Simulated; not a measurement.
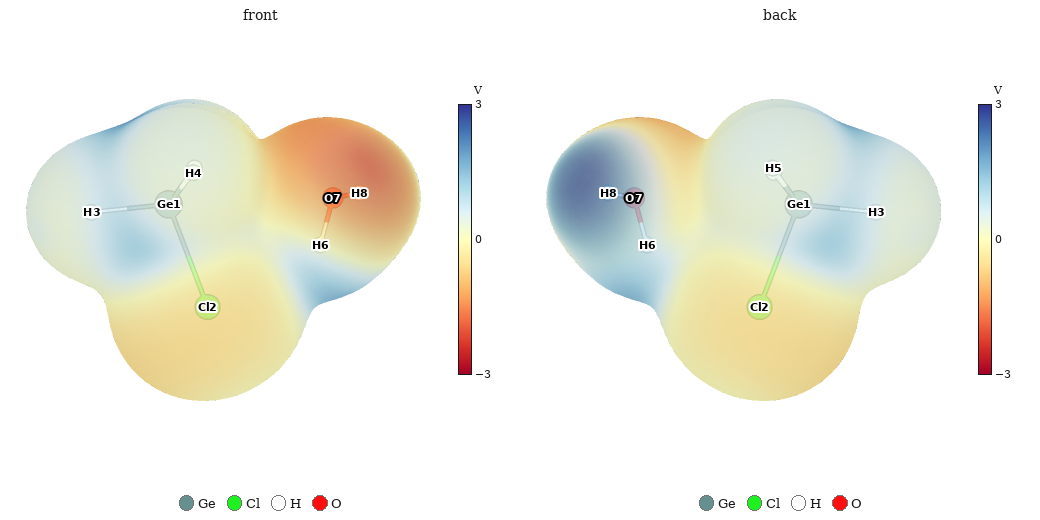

Figure. ClGeH3···H2O. The molecular electrostatic potential painted on the density surface at 0.002 e/bohr³, seen from the front and from behind; red is negative and blue positive.

The reactant side of a reaction path; geometry: PBE0-D4/def2-TZVP.

Method: RKS PBE0-D4/def2-TZVPP.

Input file:

```
crystal:
  periodic: [false, false, false]
  atoms:
    - {symbol: Ge, position_ang: [-0.786927, -0.904818, -0.484134]}
    - {symbol: Cl, position_ang: [1.324790, -1.009571, -0.989067]}
    - {symbol: H, position_ang: [-1.435143, -2.056013, -1.264574]}
    - {symbol: H, position_ang: [-0.901436, -1.100994, 1.025581]}
    - {symbol: H, position_ang: [-1.296179, 0.453752, -0.964783]}
    - {symbol: H, position_ang: [1.449205, 0.897900, 0.703466]}
    - {symbol: O, position_ang: [0.783630, 1.416885, 1.167130]}
    - {symbol: H, position_ang: [0.861859, 2.302758, 0.806381]}
basis:
  gaussian: {orbitals: def2-TZVPP}
hamiltonian: {xc: pbe0, dispersion: d4}
output: {orbitals: {seedname: orbitals}}
```

Launched as:

```sh
dft run in.yaml --threads 4 --pin off --events-out ev --progress --plain --max-ram 9574MiB
```

> Where is the surface potential most negative and most positive?

The most negative region (about −1.7 V) lies over O7, the most positive (about +2.4 V) over H8. O7 is a likely acceptor of a hydrogen bond.

Timing: the PBE0-D4/def2-TZVPP run behind this (8 atoms in its input) took 3.5 s (wall time) on 4 threads of Intel Xeon at 2.5 GHz. The host was shared with other jobs. The program was a development build.
